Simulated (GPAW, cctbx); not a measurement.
## How far are the atoms of ReWSe2S2 from free atoms?

Aim: compute the bonding part of the density of ReWSe2S2, find which reflections carry it, and see how it biases an ordinary refinement.

The cell comes from substitution in a known structure type and wasn't matched to any measured phase. All numbers below are calculated.

### 1. Relax the structure

The density hangs on the geometry, so cell and atoms are relaxed first, with the symmetry held. The cutoff is set higher than for the density because stress converges slowly with plane waves.

Settings: GPAW 26.7.0, PBE, 570 eV, 5×5×1 k-points (along the axes of the calculation cell), Fermi–Dirac width 0.05 eV, BFGS to 0.03 eV/Å.

```text
cell
1.0
     3.368000000    0.000000000    0.000000000
    -1.684000000    2.916773560    0.000000000
     0.000000000    0.000000000   23.290000000
Re W Se S
1 1 2 2
Direct
0.333333333 0.666666667 0.448500000
0.000000000 0.000000000 0.151400000
0.000000000 0.000000000 0.371200000
0.000000000 0.000000000 0.529800000
0.333333333 0.666666667 0.218100000
0.333333333 0.666666667 0.087400000
```

```console
$ OMP_NUM_THREADS=1 mpirun -n 4 gpaw python run.py > gpaw.log
```

```text
BFGS:    0      -40.327775        2.003312
BFGS:    1      -40.549064        1.737846
BFGS:    2      -41.002478        1.451773
BFGS:    3      -41.047064        0.745907
...
BFGS:   13      -41.129050        0.055387
BFGS:   14      -41.129241        0.032184
BFGS:   15      -41.129290        0.026190
cell  3.1885 3.1885 23.2007  90.00 90.00 120.00
volume 204.269 A^3, largest force 0.026 eV/A, largest stress 0.12 GPa
```

After 15 steps the volume has changed by -10.7 % and the energy by -0.802 eV; the largest stress left is 0.12 GPa. It took 2.3 min on 4 cores of Intel(R) Xeon(R) Platinum 8559C (Emerald Rapids) (shared host), peak memory 1.3 GiB.

Relaxed structure: P3m1 (no. 156), a = 3.1885 Å, b = 3.1885 Å, c = 23.2007 Å, α = 90.00°, β = 90.00°, γ = 120.00°.

```csv
atom,mult.,x,y,z
Re1,1,1/3,2/3,0.4499
W1,1,0,0,0.1522
Se1,1,0,0,0.3738
Se2,1,0,0,0.5261
S1,1,1/3,2/3,0.2199
S2,1,1/3,2/3,0.0844
```

### 2. Density and charge transfer

X-rays see the whole electron density, so the PAW density is rebuilt with its core regions. Subtracting spherical free atoms from the same code cancels the cores and leaves the deformation density Δρ, the part due to bonding.

Settings: PBE, 450 eV, 7×7×1 k-points (along the axes of the calculation cell), Fermi–Dirac width 0.05 eV; primitive cell of 6 atoms.

```console
$ OMP_NUM_THREADS=1 mpirun -n 4 gpaw python run.py > gpaw.log
```

```text
|iter:   1|       0s |  -41.500421 | +0.19 |       |
|iter:   2|       0s |  -41.505108 | -1.51 | -1.22 |
|iter:   3|       1s |  -41.561836 | -1.22 | -1.26 |
...
|iter:  14|       5s |  -41.108607c| -6.64 | -4.63c|
|iter:  15|       5s |  -41.108607c| -7.13 | -4.99c|
|iter:  16|       6s |  -41.108607c| -7.50c| -5.38c|
```

```text
grid (32, 32, 240)  electrons 249.000  moved by bonding 1.227 e
deformation density beyond 0.5 A of the nuclei: max 0.148, min -0.125 e/A^3
atom        x       y       z   Voronoi charge  moment
Re1    0.3333  0.6667  0.4499      0.031       0.00
W 2    0.0000  0.0000  0.1521      0.185       0.00
Se3    0.0000  0.0000  0.3738     -0.004       0.00
Se4    0.0000  0.0000  0.5261     -0.013       0.00
S 5    0.3333  0.6667  0.2199     -0.105       0.00
S 6    0.3333  0.6667  0.0844     -0.094       0.00
mean inner potential of superposed free atoms 11.532 V
total magnetic moment 0.000 muB
```

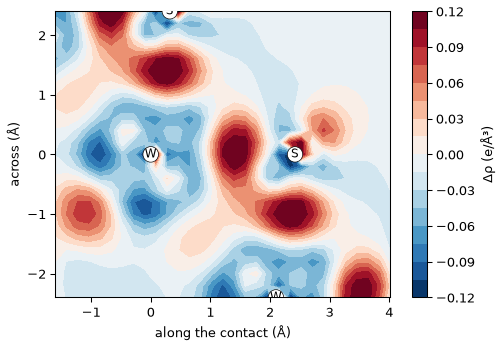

Deformation density in a plane through the shortest contact of the W atom at the origin; red gains electrons, blue loses them.

S gains most (-0.10 e) and W loses most (+0.18 e), in averages over each element's sites; S is the most electronegative element, but the order of the others doesn't follow electronegativity. Such charges fall far short of formal ones, since overlapping free atoms already put density on their neighbours. Along the shortest contact from the W atom at the map's origin, W–S at 2.42 Å, Δρ is +0.11 e/Å³ at the midpoint and highest, +0.14, 1.39 Å from W (points within 0.5 Å of a nucleus left out): a bond charge, the mark of covalency, pulled towards S. At the midpoints of other shortest contacts it is +0.09 (Re–Se, 2.55 Å), -0.01 (S–S, 3.14 Å), +0.03 (Re–Re, 3.19 Å) and +0.02 (W–W, 3.19 Å) e/Å³. Point values carry grid noise of about 0.01 e/Å³. The run needed 16 iterations, 13 s.

### 3. From the density to structure factors

The Fourier components of Δρ, added to those of the free atoms, give the static X-ray structure factors; the Mott–Bethe relation turns them into the Fourier components V of the potential that fast electrons feel.

```text
static structure factors of the conventional cell: F in electrons, V (Mott-Bethe) in volts
   h  k  l      d  |F| table  |F| free   |F| DFT   change   |V| free  |V| DFT  change %
   0  0  1 23.2007   143.317   143.355   143.379    0.024     6.492    6.189     -4.7
   0  0  2 11.6004    63.634    63.638    63.674    0.036     2.657    2.538     -4.4
   0  0  3  7.7336   153.703   153.676   153.872    0.196     5.964    5.701     -4.4
   0  0  4  5.8002    97.134    97.100    97.268    0.168     3.040    2.915     -4.1
   0  0  5  4.6401    29.931    29.917    29.857   -0.060     1.002    1.031      2.9
   0  0  6  3.8668    49.030    48.981    48.944   -0.037     0.617    0.639      3.5
   0  0  7  3.3144    50.278    50.182    50.016   -0.166     0.200    0.190     -4.8
   0  0  8  2.9001    29.492    29.447    29.282   -0.165     0.244    0.275     12.9
   1  0  0  2.7613   107.203   107.200   107.355    0.155     3.599    3.569     -0.8
   1  0 -1  2.7420   102.695   102.589   102.431   -0.158     2.227    2.253      1.2
   1  0  1  2.7420    18.623    18.725    19.043    0.318     1.809    1.755     -3.0
   1  0 -2  2.6863    41.392    41.285    41.057   -0.228     0.240    0.276     15.1
   1  0  2  2.6863    93.662    93.543    93.354   -0.189     1.895    1.925      1.6
   1  0  3  2.6005    98.732    98.658    98.582   -0.076     2.676    2.687      0.4
```

The largest X-ray change is +0.32 e on 101, 1.7 % of |F|. For electrons V goes as (Z − F)/g², so a change of F counts against Z − F, which is small at low angle and wherever the atoms' terms cancel: |V| of 1 0 -2 moves by +15.1 % (0.24 to 0.28 V) against -0.6 % in |F|. The last three rows still change by up to 0.23 e; the table stops while the angles are still low. The tabulated Hartree–Fock atoms differ from the free DFT atoms by up to 0.12 e, so the choice of reference atom matters too.

### 4. Which functional?

The same geometry is run with other functionals, to see whether the bonding signal is larger than the spread between approximations. Free atoms are LDA for LDA and PBE otherwise; meta-GGAs and hybrids keep PBE cores. Any other changed setting is in the row's label.

```
 run  ΔF 101 (e)  ΔF 1 0 -2 (e)  ΔF 003 (e)  q(S) (e)  moved (e)  time
 PBE      +0.318         -0.228      +0.196    -0.100      1.227  13 s
 LDA      +0.289         -0.213      +0.188    -0.093      1.173  13 s
SCAN      +0.340         -0.232      +0.197    -0.100      1.309  27 s
```

At the base's settings ΔF(101) spans +0.289 to +0.340 e, a spread of 16 % of the PBE value; over the three listed reflections the spread is at most 16 %, so sign and size hold across the functionals. Times are from shared hosts.

### 5. Refining ordinary atoms against data with bonding

Routine crystallography fits spherical atoms. To see the bias, intensities are simulated from tabulated atoms plus the DFT change ΔF, so that bonding alone can misfit (9336 reflections of the full sphere, merged to the counts below, to 0.45 Å, 0.5 % proportional noise plus counting noise, assumed isotropic U as listed, Δρ smeared by the mean U) and refined with cctbx over different ranges.

```
                    range  data      R1  GooF  U Re1 (true 0.0048)  U W1 (true 0.0049)  U Se1 (true 0.0066)  U Se2 (true 0.0066)  largest shift (Å)  Δρ max, min (e/Å³)
                 all data  2087  0.0041  0.93               0.0048              0.0049               0.0066               0.0066             0.0009         0.34, -0.34
 low resolution, d > 0.84   405  0.0032  1.01               0.0048              0.0048               0.0066               0.0066             0.0014         0.17, -0.16
     high order, d < 0.75  1549  0.0047  0.91               0.0048              0.0049               0.0066               0.0066             0.0009         0.24, -0.37
occupancies free, d > 0.7   638  0.0032  0.98               0.0048              0.0049               0.0066               0.0066             0.0009         0.21, -0.20
```

With all data GooF is 0.93, so at this noise the bonding hardly shows; the top residual peak lies 1.90 Å from W and 1.90 Å from W. No U is off by more than 3 s.u. at low resolution. With Re1 held at 1 and the scale free, the other occupancies refine to W1 1.000(0.001), Se1 1.000(0.002), Se2 1.000(0.002) and S1 1.000(0.006), within three s.u. of full.

### 6. Answer

Bonding moves 1.23 e in the primitive cell of ReWSe2S2 and changes the structure factors of the conventional cell in the table above by at most 0.32 e (101, 1.7 %). The shortest bond, W–S, has Δρ = +0.11 e/Å³ at its midpoint, a covalent bond charge. At the base's settings ΔF(101) spans +0.289 to +0.340 e, a spread of 16 % of the PBE value; over the three listed reflections the spread is at most 16 %, so sign and size hold across the functionals. With all data GooF is 0.93, so at this noise the bonding hardly shows. Limits: static density, frozen cores, no spin–orbit coupling.

[Outputs are excerpts: Python notices, other lines and further rows are left out; steps that failed or that the build refused (PBEsol, TPSS) are not shown.]

[Logs are printed without paths, hosts, clocks, repeated set-up lines and the standing remarks that a program may print on its own settings, such as how far it seeks lower states.]
